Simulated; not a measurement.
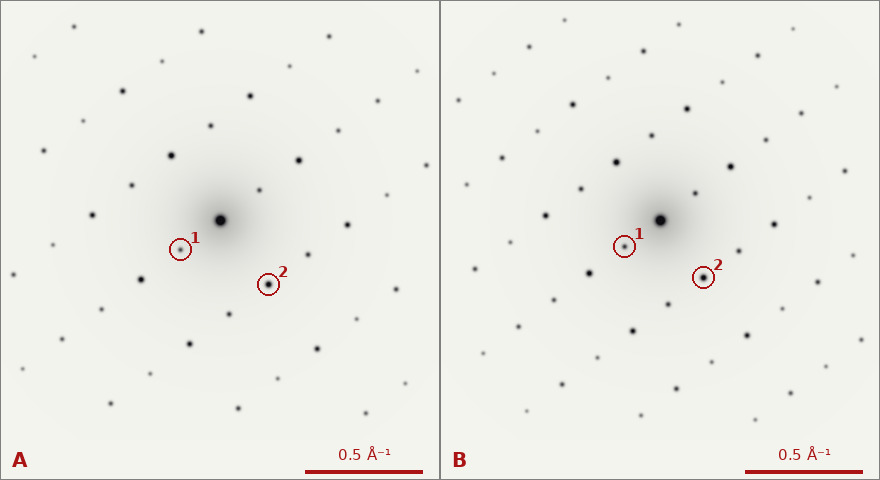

Kinematic electron diffraction patterns (200 kV, B = 0.5 Å², same scale) along [101] of the run's own cell, for the start and the end of one relaxation of Li4TlCl with the program, DFT, PAW plane waves, r2scan. k mesh 6×6×6. The start is a generated model structure, and the relaxation ends in the nearest stationary point of its symmetry, not necessarily the ground state. Spot 1 is 0 -1 0 and spot 2 is 1 0 -1 in both.

Start structure:

```
Tl Cl Li
1.0
     0.00000    4.06713    4.06713
     4.06713    0.00000    4.06713
     4.06713    4.06713    0.00000
Tl Cl Li
1 1 4
Direct
  0.50000 0.50000 0.50000
  0.00000 0.00000 0.00000
  0.12700 0.12700 0.12700
  0.61900 0.12700 0.12700
  0.12700 0.12700 0.61900
  0.12700 0.61900 0.12700
```

Which pattern belongs to the start structure, and which to the relaxed one?

A is the start: its cell gives d(1) = 4.696 Å, d(2) = 2.876 Å and an angle of 90.0°. B is the relaxed structure, with d(1) = 5.243 Å (+11.6 %), d(2) = 3.210 Å (+11.6 %) and 90.0°.

What did the relaxation do to the structure and the energy?

The volume changed by +39.1 % to 31.20 Å³ an atom; with the mean shift removed, the atoms moved by up to 0.20 Å relative to the cell; the space group stayed F-43m (No. 216); the free energy fell by 460 meV an atom. Relaxed cell: a = 6.421 Å, b = 6.421 Å, c = 6.421 Å, α = 60.00°, β = 60.00°, γ = 60.00°.

Timing: the run behind this (6 atoms in its input) took 84 s (wall time) on 2 threads (processor not recorded). Launch command: `dft run input.yaml --threads 2 --pin off --max-ram 3584MiB --backend cpu --events-out ev --progress --plain --runs-dir out`. The program was a development build.
